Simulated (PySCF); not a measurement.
C$_{6}$H$_{11}$FO$_{2}$Si (SMILES CC(=O)/C=C(\C)O[SiH2]CF)

The calculation's input:

```
{"job": {"kind": "nmr", "xc": "PBE0", "basis": "pcSseg-1"}, "charge": 0, "multiplicity": 1}
C      3.632496     1.146093     0.428115
C      2.585630     0.120616     0.053862
O      2.871445    -0.882338    -0.568568
C      1.245927     0.471105     0.517099
C      0.121588    -0.248629     0.340975
C      0.023033    -1.554984    -0.358624
O     -1.018581     0.257094     0.854588
Si    -2.610508    -0.053184     0.794460
C     -3.312924     0.327641    -0.953892
F     -2.944107    -0.658533    -1.853385
H      3.688564     1.227168     1.511756
H      3.358717     2.119733     0.027719
H      4.601308     0.849126     0.035953
H      1.158601     1.405763     1.052568
H     -0.358696    -2.306543     0.332083
H      0.997377    -1.856544    -0.729475
H     -0.679051    -1.474884    -1.187525
H     -2.933124    -1.443185     1.106702
H     -3.096845     0.944665     1.733968
H     -2.935754     1.268048    -1.364992
H     -4.404017     0.358714    -0.968814
```

Command:

```sh
OMP_NUM_THREADS=1 python probes_run.py task.json out
```

Geometry: GFN2-xTB.

All numbers below come from PBE0/pcSseg-1, SCF density, gas phase, non-relativistic in PySCF 2.14.0.

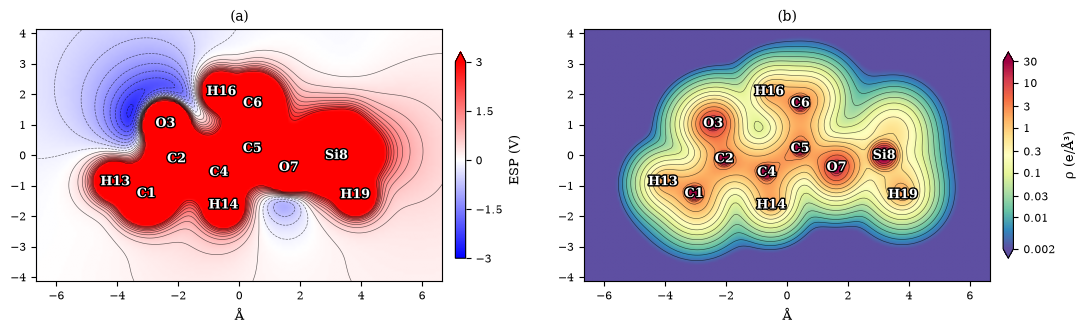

Figure 1. (a) electrostatic potential; (b) electron density on the plane of atoms C4, C5 and O7.

Q: Read the bonding off the picture.

A:
- Atoms in the plane: C, O, Si and H.
- C–O (1.21 Å): ρ is about 3.2 e/Å³ halfway.
- C–C (1.35 Å): ρ is about 2.3 e/Å³ halfway.
- Si–O (1.62 Å): ρ at the midpoint is about 1.1 e/Å³.
- C–H (1.08 Å): the density is about 2 e/Å³ at the midpoint.
- C–O (1.35 Å): ρ at the midpoint is about 2.3 e/Å³, with its minimum of 1.9 e/Å³ about 0.5 Å from C.
- In this plane, outside the dense part of the molecule, the potential is most negative (−2.5 V) near O3.

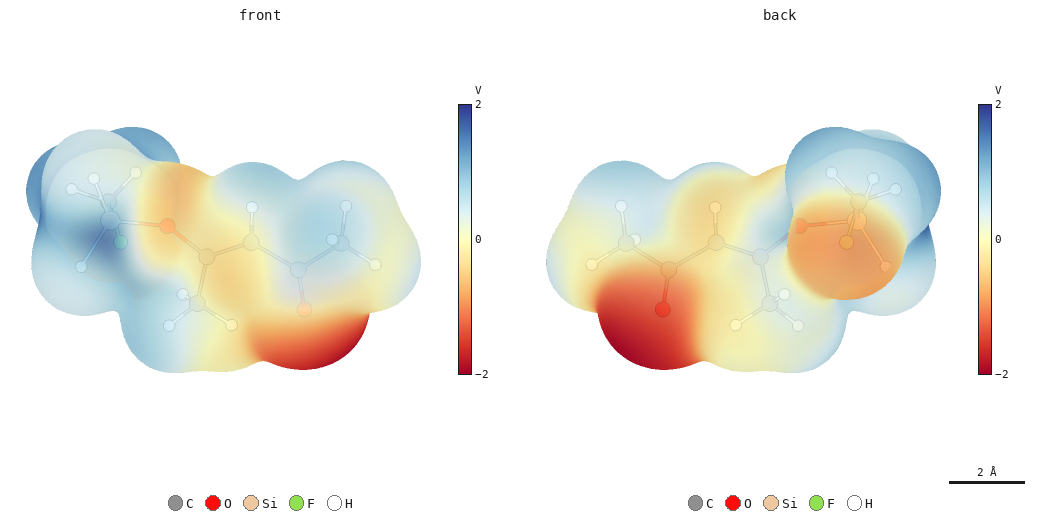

Figure 2. The molecular electrostatic potential painted on the density surface at 0.002 e/bohr³, seen from the front and from behind; red is negative and blue positive.

Q: Which sites attract a positive test charge, and which a negative one?

A: A positive charge is drawn to the negative regions and a negative charge to the positive ones. The most negative region (about −1.9 V) lies over O3, the most positive (about +1.9 V) over Si8. O3 is a likely acceptor of a hydrogen bond.

Q: What dipole moment does the calculation give?

A: Its dipole moment is 4.10 D.

The PBE0/pcSseg-1 NMR shielding run behind this (21 atoms in its input) took 53 s of wall time on one thread of Arm Neoverse V2, with a peak memory of 1.1 GiB. The host was shared with other jobs.
